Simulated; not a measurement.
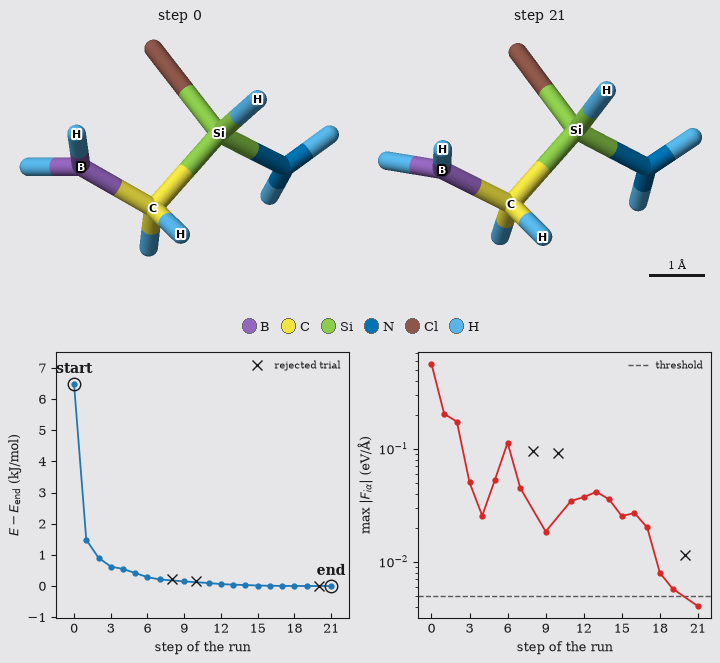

First and last geometry of a relaxation of CH₇BClNSi, with the history of the run. A stick model, seen at a tilt.

The start comes from PBE-D4/def2-SVP.

Theory: RKS PBE0-D4/def2-TZVP. Set-up: force threshold 0.005 eV/Å; at most 150 steps.

Question: Did the run converge, and what did it change?

Answer: It converged. The largest move after the best rigid fit is that of an H atom, 0.39 Å. By element the largest moves are H 0.39 Å, Cl 0.36 Å, B 0.16 Å, C 0.14 Å, Si 0.13 Å, N 0.12 Å. Near-neighbour distances that change, for instance: Cl–Si 2.125 → 2.079 Å, N–Si 1.727 → 1.703 Å, B–H 1.215 → 1.195 Å, C–Si 1.887 → 1.869 Å. Bond angles that change, for instance: B–C–Si 104.6° → 109.5°, Si–C–H 108.3° → 106.2°, C–Si–Cl 105.5° → 107.6°. The energy falls by 6.48 kJ/mol in 18 accepted moves (21 points after the start). Largest force component: 0.56 eV/Å at the start, 0.004 eV/Å at the end. The line search rejected the trial steps at points 8, 10, 20 of the run, counted from 0.

```csv
step,"E − E(0), kJ/mol","largest force component, eV/Å",note
0,0.00,0.5623,
1,-4.99,0.2032,
2,-5.57,0.1733,
3,-5.86,0.0501,
4,-5.93,0.0254,
5,-6.06,0.0530,
6,-6.20,0.1127,
7,-6.27,0.0448,
8,-6.26,0.0955,rejected
9,-6.33,0.0184,
10,-6.32,0.0916,rejected
11,-6.38,0.0344,
12,-6.42,0.0372,
13,-6.44,0.0414,
14,-6.45,0.0356,
15,-6.46,0.0253,
16,-6.47,0.0269,
17,-6.48,0.0201,
18,-6.48,0.0080,
19,-6.48,0.0058,
20,-6.48,0.0115,rejected
21,-6.48,0.0040,
```

Timing: the PBE0-D4/def2-TZVP relaxation behind this (12 atoms in its input) needed 72 s of wall time on 4 threads of Arm Neoverse V2. The command was `dft run in.yaml --threads 4 --pin off --events-out ev --progress --plain --max-ram 10444MiB`. The host was shared, so the time is rough. The program was a development build.
